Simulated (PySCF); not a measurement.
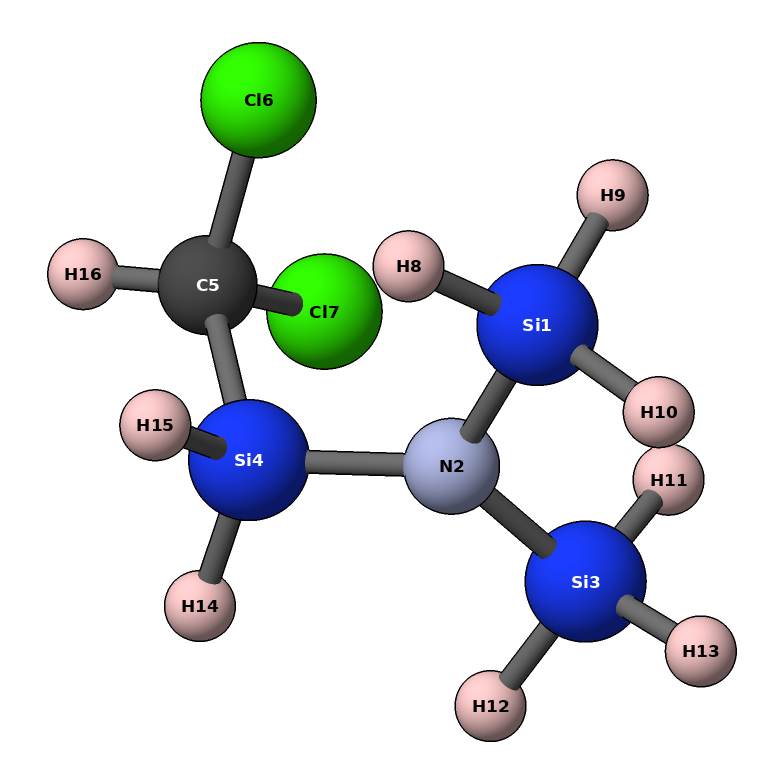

Computed geometry: GFN2-xTB optimisation. No frequency run is at hand to confirm it as a minimum. Level of theory: GIAO PBE0/pcSseg-1 NMR shielding, non-relativistic, gas phase (PySCF 2.14.0). Principal shieldings σ11 ≤ σ22 ≤ σ33, span Ω = σ33 − σ11, skew κ = 3(σiso − σ22)/Ω.

Give the shielding tensors of the C atoms.

```tsv
atom	σ11	σ22	σ33	σiso	Ω	κ
C5	74.0	128.5	130.6	111.0	56.6	−0.93
```

Shieldings and span in ppm.

The geometry is semi-empirical. Around Si such bond lengths and angles can be off by a tenth of an ångström or more and by several degrees, and values that hang on the shape move with them.

Time and hardware: the PBE0/pcSseg-1 NMR shielding run behind this (16 atoms in its input) took 68 s on one thread of Arm Neoverse N1, with a peak memory of 0.91 GiB. The host was shared, so the time is rough.
